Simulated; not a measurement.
# Bands of PtSe₂ along high-symmetry lines

A single layer of PtSe₂ with a hexagonal cell, 2.6 Å from its lowest to its highest nuclei, with a = 3.750 Å in the plane. These bands were computed with PBE and spin–orbit coupling (a plane-wave cutoff of 420 eV and 9 × 9 × 1 k-points). Dots are the computed points. Zero is the top of the valence band.

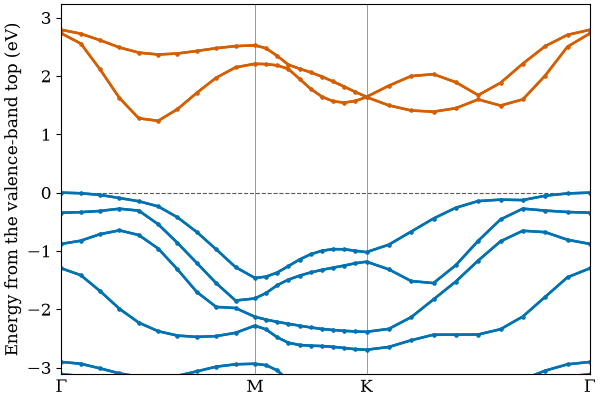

Along this path the valence-band top lies at Γ and the conduction-band bottom between M and Γ (about 50 % of the way from M). The gap between them is 1.23 eV and indirect; the smallest vertical gap is 1.42 eV, between Γ and M (about 40 % of the way from Γ). The uppermost set of filled bands, four in number, spans 2.7 eV on these lines. PBE as a rule gives too small a gap, so the measured one is probably larger.

| point | highest filled (eV) | lowest empty (eV) | difference (eV) |
| --- | --- | --- | --- |
| Γ | 0.00 | 2.73 | 2.73 |
| M | −1.46 | 2.21 | 3.67 |
| K | −1.02 | 1.64 | 2.66 |

The run (SCF and bands, PBE, spin-orbit, PtSe2, 3 atoms, k-mesh 9×9×1, cutoff 420 eV) took 21 s on 1 × NVIDIA H100 80GB HBM3 (shared by up to 6 runs) with 3 threads of AMD EPYC 7R13 (Zen 3), shared host.
